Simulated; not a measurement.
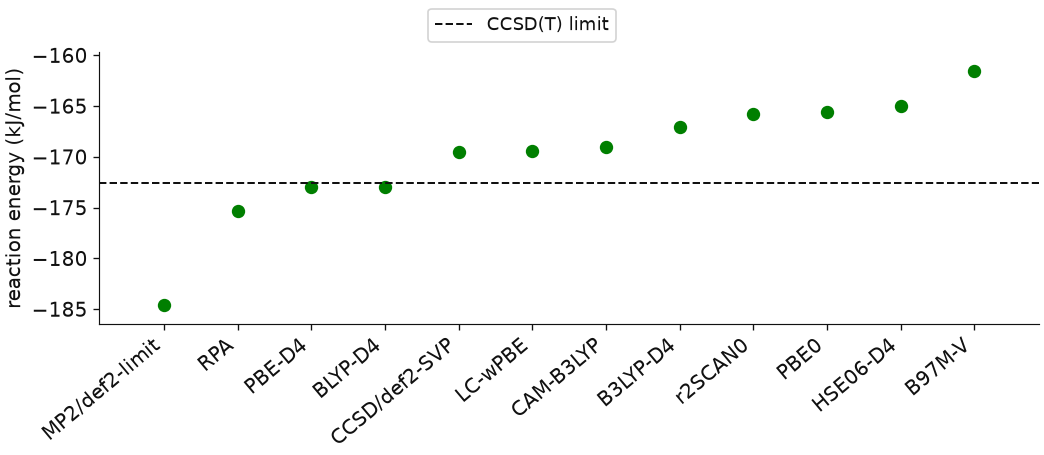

Electronic reaction energy of CH₈B₂Si (BBC[SiH3]) + CH₃FO₂ (OC(O)F) → CH₆BFSi (FBC[SiH3]) + CH₅BO₂ (BC(O)O) (SMILES in brackets) at several levels (functionals in def2-TZVPP unless a basis is named), isolated molecules at PBE0-D4 triple-zeta geometries, minima by their frequencies, no zero-point or thermal terms. The line is frozen-core CCSD(T) at the basis limit (MP2 extrapolated from triple and quadruple zeta, plus CCSD(T) less MP2 in a smaller set). RPA holds a correlation term that converges slowly with the basis, so part of the distance to the limit is basis error. No dispersion term is added to LC-wPBE, CAM-B3LYP, r2SCAN0 and PBE0. The distance of CCSD/def2-SVP to the limit includes basis error.

**Which level comes closest to the line (CCSD(T) limit), and which misses most?**

Closest BLYP-D4 (−173.0 kJ/mol) and PBE-D4 (−173.0 kJ/mol), against −172.5 kJ/mol; farthest MP2/def2-limit (−184.6 kJ/mol).

**What range do the values span, the line included?**

From −184.6 kJ/mol (MP2/def2-limit) to −161.6 kJ/mol (B97M-V).

Note: one conformer of each flexible molecule.
